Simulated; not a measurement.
# Na on the Si site in SiC: how the atoms around it move

Na on the Si site in SiC, a crystal with space group F4̄3m: charge state +1, in a supercell of 54 atoms whose total spin moment was set to 2 μB. The atoms were relaxed with r²SCAN.

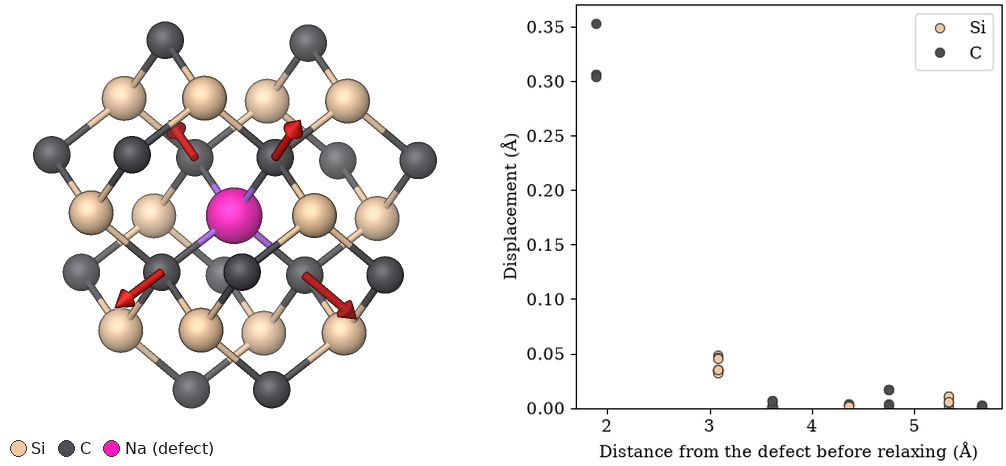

Left: the surroundings of the defect before relaxing, with arrows 4 times as long as the displacements. Right: how far each other atom moves.

The nearest neighbours of the Na atom are four C. Their distance from it grows from 1.89 to 2.20 Å on average. The largest displacement of another atom is 0.35 Å; beyond 4.6 Å, half the shortest distance between a defect and its periodic image, no atom moves by more than 0.02 Å.

Cost of the run (relaxation of atoms, r2SCAN, spin-polarised, NaSi26C27, 54 atoms, charge +1, k-mesh 2×2×2, cutoff 500 eV): 6.6 min of wall time on 4 threads of Arm Neoverse V2, shared host.
